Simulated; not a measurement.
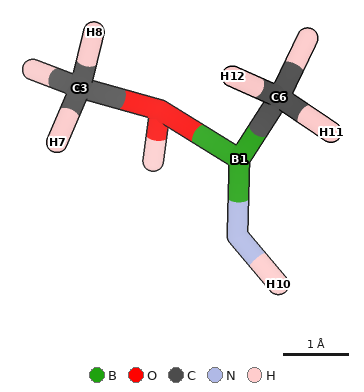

Starting structure of C2H8BNO (started from a transition state, displaced along its imaginary mode). A stick model, seen at a tilt.

The calculation used an electronic-structure code, RKS PBE0-D4/def2-TZVP.

Input
```yaml
crystal:
  periodic: [false, false, false]
  atoms:
    - {symbol: B, position_ang: [-0.570241, -0.062602, -0.720980]}
    - {symbol: O, position_ang: [0.131253, -1.022824, 0.481207]}
    - {symbol: C, position_ang: [1.329551, -0.572949, 1.125300]}
    - {symbol: N, position_ang: [-0.346717, -0.846189, -1.755815]}
    - {symbol: H, position_ang: [0.347671, -1.601674, -0.174995]}
    - {symbol: C, position_ang: [-1.149782, 1.273347, -0.137187]}
    - {symbol: H, position_ang: [2.049171, -0.216363, 0.384760]}
    - {symbol: H, position_ang: [1.046679, 0.239703, 1.793087]}
    - {symbol: H, position_ang: [1.742940, -1.396745, 1.705210]}
    - {symbol: H, position_ang: [-0.666926, -0.660751, -2.683423]}
    - {symbol: H, position_ang: [-1.606911, 1.836588, -0.953990]}
    - {symbol: H, position_ang: [-0.388023, 1.921600, 0.311623]}
    - {symbol: H, position_ang: [-1.918666, 1.108759, 0.625205]}
basis:
  gaussian: {orbitals: def2-TZVP}
hamiltonian: {xc: pbe0, dispersion: d4}
relax: {f_tol: 0.005, max_steps: 200}
```

Launched with:
```bash
dft run in.yaml --threads 8 --pin off --events-out ev --progress --plain --max-ram 19148MiB
```

> What does the optimiser find from here?

H13 moves most after the best rigid fit: 0.12 Å. Largest moves by element: H 0.12 Å, C 0.05 Å, B 0.04 Å, N 0.04 Å, O 0.02 Å. Among the contacts that change: O2–H5 0.901 → 0.989 Å, B1–O2 1.691 → 1.651 Å, N4–H10 0.999 → 1.008 Å, B1–N4 1.317 → 1.325 Å. Bond angles that change, for instance: C3–O2–H5 109.2° → 112.1°, O2–B1–N4 98.6° → 101.5°, B1–N4–H10 124.4° → 121.8°. The energy falls by 5.02 kcal/mol in 10 geometry steps. The largest force component goes from 3.6 to 0.003 eV/Å. Cost: 19 s on 8 threads of Arm Neoverse V1, on a shared host.

Final geometry:

```xyz
13

B    -0.5468   -0.0916   -0.7189
O     0.1309   -1.0206    0.4654
C     1.2978   -0.5388    1.1396
N    -0.3636   -0.8510   -1.7886
H     0.3518   -1.6898   -0.2279
C    -1.1118    1.2471   -0.1388
H     2.0407   -0.1947    0.4169
H     0.9835    0.2869    1.7738
H     1.7057   -1.3389    1.7564
H    -0.7140   -0.5844   -2.6953
H    -1.6286    1.8112   -0.9168
H    -0.3237    1.8952    0.2592
H    -1.8218    1.0692    0.6750
```

After the run, drawn alike:

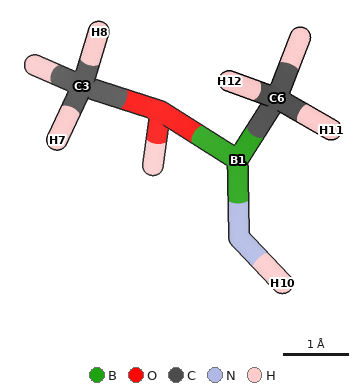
